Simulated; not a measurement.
# Atoms in BeH₂

BeH₂ in the cubic space group Fm3̄m; a = 3.938 Å. This is the relaxed structure, by PBEsol.

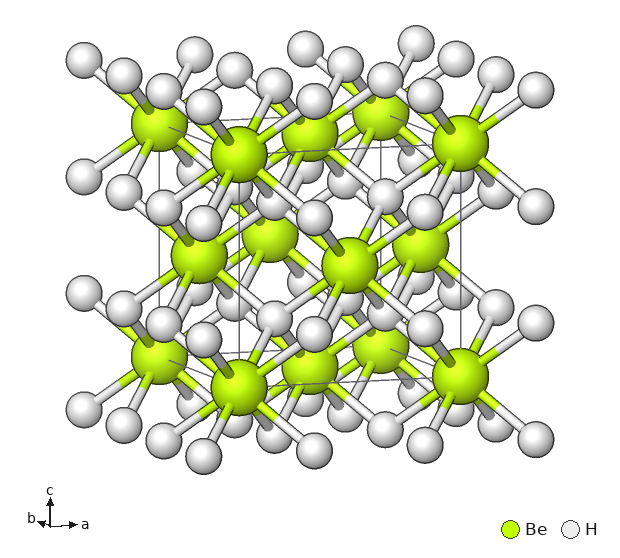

Thin lines mark the conventional cell. Atoms beyond the cell are drawn where they complete the neighbours of those inside.

Around each Be lie eight H, at the corners of a regular cube, 1.71 Å away. The BeH₈ cubes share edges with one another. Each H is bound to four Be. Taken together, the bonds run through the whole crystal in three dimensions.

With 4 formula units in a cell of 61.1 Å³ the density is 1.20 g/cm³. The structure was constructed for the calculation and doesn't come from an experiment.

Cost of the run (cell relaxation, PBEsol, BeH2, 3 atoms, k-mesh 16×16×16, cutoff 420 eV): 1 s of wall time on 4 threads of Arm Neoverse V2, shared host.
